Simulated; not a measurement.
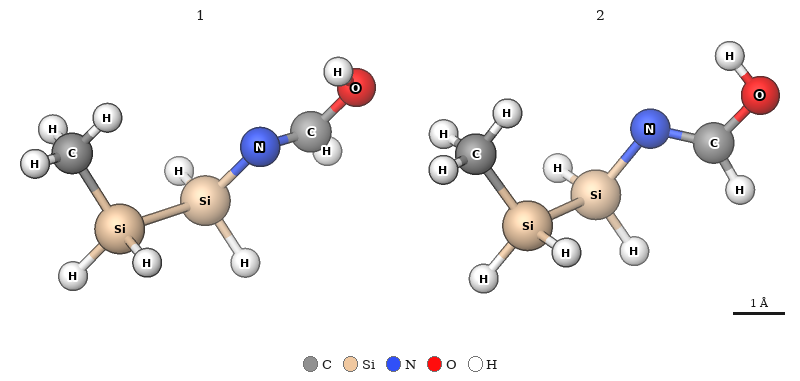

Two geometries of C2H9NOSi2, drawn at one scale. One is the start of a relaxation, the other its converged end. A ball-and-stick model, seen at a tilt.

Theory: RKS PBE0-D4/STO-3G. Set-up: no spin polarisation; force threshold 0.02 eV/Å; at most 40 steps.

Which geometry has the lower energy?

Answer. Structure 2 is the relaxed one. The run prepares the start of a later molecular dynamics calculation, from a guessed geometry. The atom that moves furthest after the best rigid fit is an H atom (1.32 Å). By element the largest moves are H 1.32 Å, N 0.60 Å, C 0.42 Å, Si 0.36 Å, O 0.35 Å. Among the contacts that change: N–Si 1.692 → 1.800 Å, Si–Si 2.336 → 2.252 Å, C–H 1.026 → 1.094 Å, H–Si 1.513 → 1.445 Å. Among the angles between lasting bonds that change: N–Si–H 105.7° → 110.7°, H–C–H 112.5° → 107.7°, C–O–H 105.5° → 100.9°. Among other motions, groups turn about N–Si by about 65°. Over 16 accepted moves (19 points after the start) the energy falls by 70.6 kJ/mol. Largest force component: 3.3 eV/Å at the start, 0.016 eV/Å at the end. The line search rejected the trial steps at points 5, 11, 14 of the run, counted from 0.

Limits of the set-up: STO-3G is a minimal basis, so the numbers are rough.

Cost: the PBE0-D4/STO-3G relaxation behind this (15 atoms in its input) took 46 s of wall time on one thread of Intel Xeon Platinum 8488C (Sapphire Rapids), with a peak memory of 0.16 GiB. The command was `dft run input.yaml --threads 1 --pin off --max-ram 2048MiB --backend cpu --events-out ev --progress --plain --runs-dir out`. The host was shared, and the program was a development build.
